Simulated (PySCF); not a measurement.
# C$_{2}$H$_{8}$N$_{2}$Si$_{2}$ (SMILES N#CC[SiH2][SiH2]N): what the fields show

```xyz
14

N    -1.2305    1.6992   -1.8495
C    -1.4042    0.6728   -1.3389
C    -1.5497   -0.5849   -0.6401
Si   -0.8026   -0.4725    1.1272
Si    1.4722    0.1110    0.8944
N     1.7317    0.4002   -0.7952
H    -2.6126   -0.8701   -0.5889
H    -1.0072   -1.3670   -1.1951
H    -1.6024    0.5218    1.9050
H    -0.9856   -1.8177    1.7571
H     1.7971    1.2259    1.8482
H     2.3240   -1.0544    1.2864
H     1.1782    1.1106   -1.2669
H     2.6836    0.3988   -1.1471
```

Geometry: PBE0-D3(BJ)/def2-SVP.

All numbers below come from PBE0/pcSseg-1, SCF density, gas phase, non-relativistic in PySCF 2.14.0.

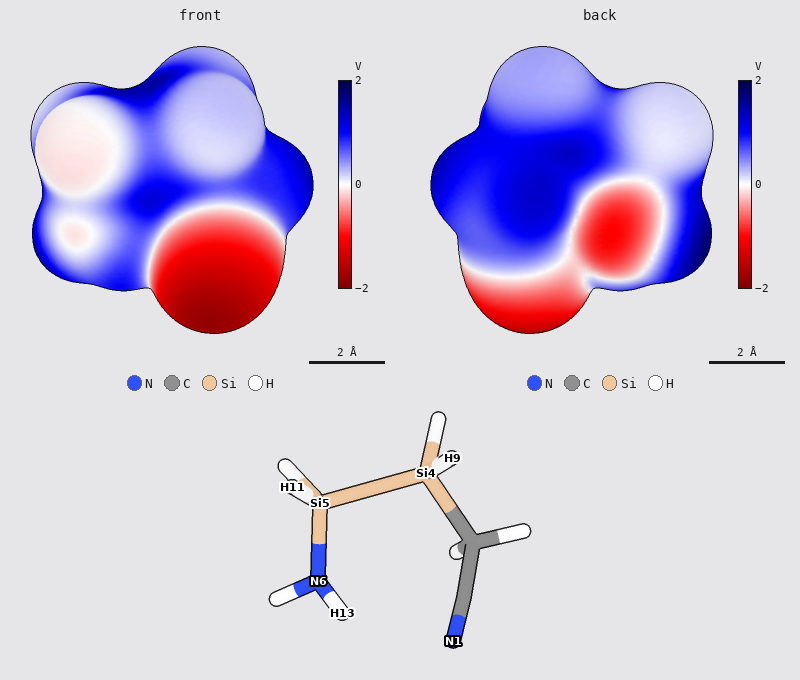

Figure 1. The electrostatic potential painted on the density surface at 0.002 e/bohr³, seen from the front and from behind; the colour scale runs from red (negative) to blue (positive). The bare structure is drawn below in the same view.

Question: Which sites attract a positive test charge, and which a negative one?

Answer: A positive charge is drawn to the negative regions and a negative charge to the positive ones. The most negative region (about −1.8 V) lies over N1, the most positive (about +1.7 V) over H14. N1 is a likely acceptor of a hydrogen bond.

Question: How polar is the molecule by this calculation?

Answer: Its dipole moment is 2.75 D.

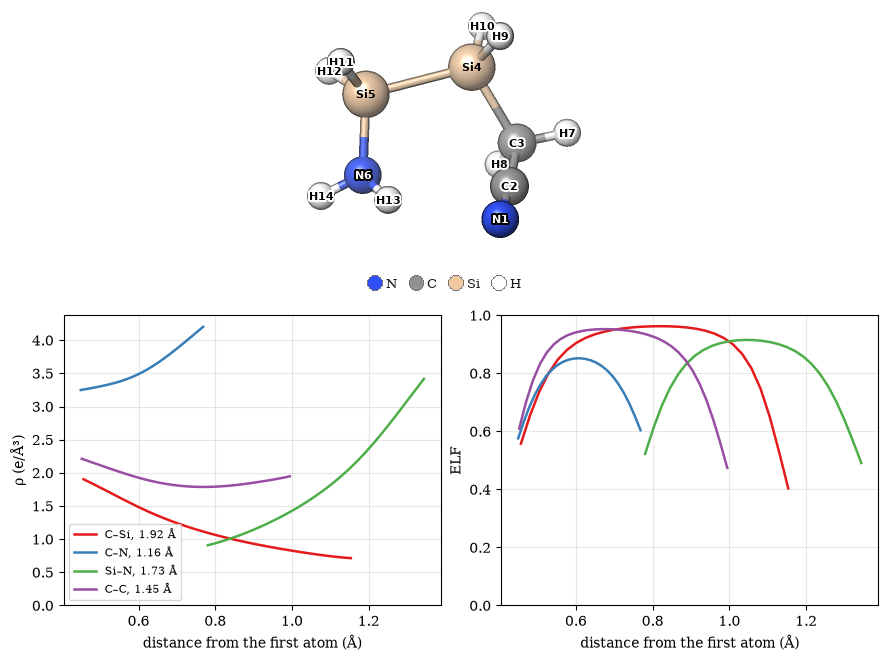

Figure 2. Electron density and ELF along straight lines between neighbouring atoms. The curves leave out the atomic cores. The structure is drawn too.

Question: What can be read from the curves?

Answer: C–Si (1.92 Å): ρ at the midpoint is about 0.86 e/Å³; the ELF peaks at about 0.95 between the atoms, as expected for localised, covalent bonding.
C–N (1.16 Å): ρ is about 3.4 e/Å³ halfway; the ELF peaks at about 0.85 between the atoms (a short, multiple covalent bond).
Si–N (1.73 Å): the density is about 1.1 e/Å³ at the midpoint; the ELF peaks at about 0.90 between the atoms; a shared but strongly polarised pair.
C–C (1.45 Å): the density is about 1.8 e/Å³ at the midpoint; the ELF peaks at about 0.95 between the atoms (localised, covalent bonding).

Run time: the PBE0/pcSseg-1 NMR shielding run behind this (14 atoms in its input) took 23 s of wall time on one thread of Arm Neoverse V1, with a peak memory of 0.93 GiB. The host was shared with other jobs.
